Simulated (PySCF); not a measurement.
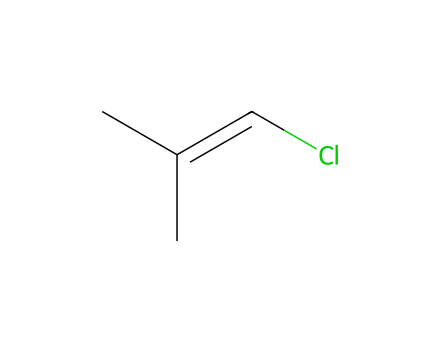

Skeletal drawing of a molecule.

**Transcribe the drawing into SMILES.**

CC(C)=CCl

**Give the formula, hydrogens included.**

C4H7Cl.

**An optimisation with PBE0-D3(BJ)/def2-SVP gave a structure of which point group?**

Cs.

The parts below concern this one geometry. Atoms keep their numbers from picture to picture. Computed geometry: PBE0-D3(BJ)/def2-SVP optimisation. No frequency run is at hand to confirm it as a minimum.

Shape

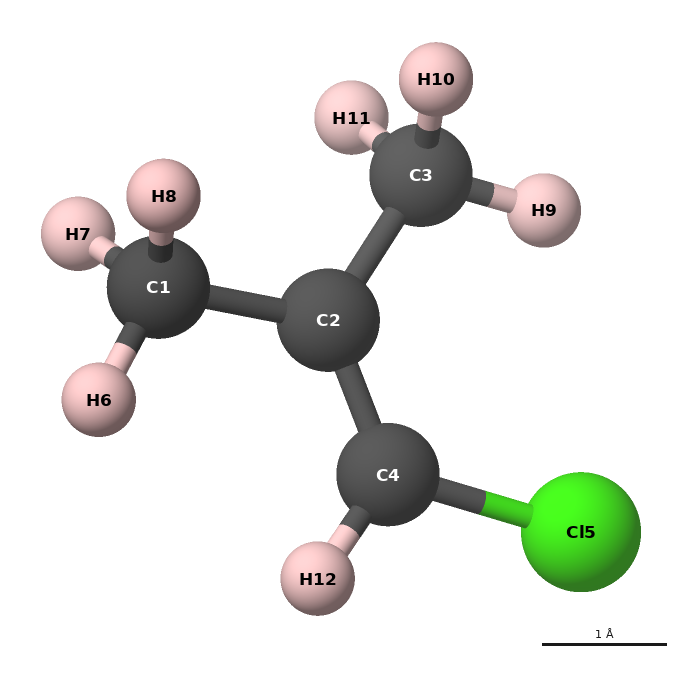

Atoms carry their numbers in the input. No frequency run is at hand to confirm it as a minimum.

List the bonds and their lengths.

```csv
bond,length (Å),order
C1–C2,1.499,single
C1–H6,1.099,single
C1–H7,1.103,single
C1–H8,1.103,single
C2–C3,1.494,single
C2–C4,1.339,double
C3–H9,1.097,single
C3–H10,1.103,single
C3–H11,1.103,single
C4–Cl5,1.731,single
C4–H12,1.092,single
```

Charges

The questions are on IAO charges. No frequency run is at hand to confirm it as a minimum. Method: PBE0/pcSseg-1 in acetonitrile (IEF-PCM) (PySCF 2.14.0).

Give the IAO charges atom by atom.

```json
{"atom": "C1", "value (e)": "−0.41"}
{"atom": "C2", "value (e)": "0.03"}
{"atom": "C3", "value (e)": "−0.43"}
{"atom": "C4", "value (e)": "−0.22"}
{"atom": "Cl5", "value (e)": "−0.06"}
{"atom": "H6", "value (e)": "0.15"}
{"atom": "H7", "value (e)": "0.15"}
{"atom": "H8", "value (e)": "0.15"}
{"atom": "H9", "value (e)": "0.15"}
{"atom": "H10", "value (e)": "0.16"}
{"atom": "H11", "value (e)": "0.16"}
{"atom": "H12", "value (e)": "0.17"}
```

Dipole moment

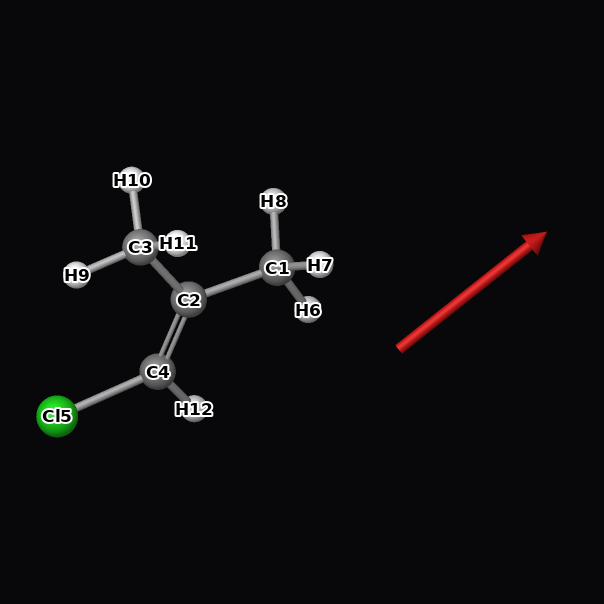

The arrow beside the molecule shows the direction of the dipole moment, from the negative to the positive end (its length means nothing). No frequency run is at hand to confirm it as a minimum. Method: CAM-B3LYP/def2-SVPD in acetonitrile (IEF-PCM) (PySCF 2.14.0).

**How large is the dipole moment?**

2.81 D; it points from the side of Cl5 to the side of H7, H8 (the outermost atoms at the two ends).

Quadrupole coupling

No frequency run is at hand to confirm it as a minimum. Electric field gradients from the ground-state density, PBE0/pcSseg-1 in acetonitrile (IEF-PCM) (PySCF 2.14.0), non-relativistic apart from any core potentials.

Give the largest field-gradient component, the quadrupole coupling constant and the asymmetry for 35Cl at Cl5 (Q = −81.7 mb).

| atom | V_zz (a.u.) | e²qQ/h (MHz) | η |
| --- | --- | --- | --- |
| Cl5 | 3.663 | −70.3 | 0.10 |

Wall-clock times with 12 atoms in the input: PBE0/pcSseg-1 NMR shielding, 18 s; TDDFT CAM-B3LYP/def2-SVPD, 32 s; PBE0-D3(BJ)/def2-SVP geometry optimisation, 37 s. They ran on one thread (processor not recorded). The times give a sense of scale, and aren't a controlled comparison.
